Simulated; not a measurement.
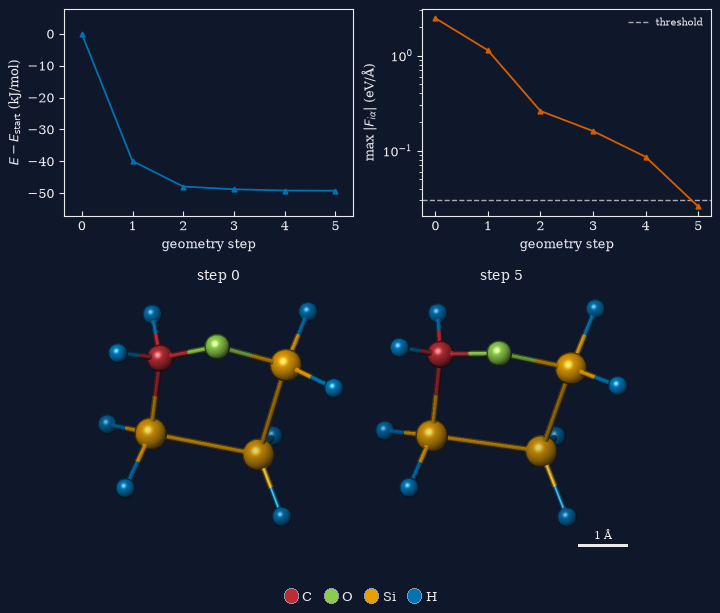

First and last geometry of a relaxation of CH$_{8}$OSi$_{3}$ (coarse preliminary run), with the history of the run. The picture is a ball-and-stick view, seen at a tilt.

The start comes from a force field.

The calculation used RKS PBE-D4/def2-SVP.

Input
```yaml
crystal:
  periodic: [false, false, false]
  atoms:
    - {symbol: C, position_ang: [-0.673000, 1.278400, -0.429500]}
    - {symbol: O, position_ang: [-0.634300, 0.412900, -1.555500]}
    - {symbol: Si, position_ang: [-0.455500, -1.201600, -1.194400]}
    - {symbol: Si, position_ang: [0.867700, -1.233200, 0.817600]}
    - {symbol: Si, position_ang: [0.536600, 1.070900, 0.923700]}
    - {symbol: H, position_ang: [-1.738800, 1.277200, -0.034000]}
    - {symbol: H, position_ang: [-0.583200, 2.338500, -0.839700]}
    - {symbol: H, position_ang: [-1.716100, -1.805400, -0.971700]}
    - {symbol: H, position_ang: [0.315900, -1.873100, -2.230100]}
    - {symbol: H, position_ang: [2.222400, -1.650100, 0.687100]}
    - {symbol: H, position_ang: [0.071200, -1.956800, 1.942300]}
    - {symbol: H, position_ang: [1.845500, 1.760700, 0.651200]}
    - {symbol: H, position_ang: [-0.038100, 1.546900, 2.247900]}
basis:
  gaussian: {orbitals: def2-SVP}
hamiltonian: {xc: pbe, dispersion: d4}
relax: {f_tol: 0.03, max_steps: 200}
```

Run as
```bash
dft run in.yaml --threads 4 --pin off --events-out ev --progress --plain --max-ram 10444MiB
```

What do the curves and the structures tell?

It converged. The energy falls by 49.2 kJ/mol in 5 geometry steps. The largest force component goes from 2.5 to 0.026 eV/Å. The largest move after the best rigid fit is that of H13, 0.18 Å. Largest moves by element: H 0.18 Å, O 0.14 Å, Si 0.10 Å, C 0.10 Å. Near-neighbour distances that change, for instance: C1–Si5 1.827 → 1.942 Å, Si3–H8 1.415 → 1.511 Å, Si4–H10 1.423 → 1.504 Å, Si4–H11 1.557 → 1.505 Å. Bond angles that change, for instance: Si4–Si3–H9 107.3° → 117.2°, O2–C1–Si5 120.0° → 110.4°, C1–O2–Si3 115.0° → 120.1°.

Time and hardware: the run behind this (13 atoms in its input) took 9.5 s (wall time) on 4 threads of Intel Xeon Platinum 8375C. The host was shared, so the time is rough. The program was a development build.
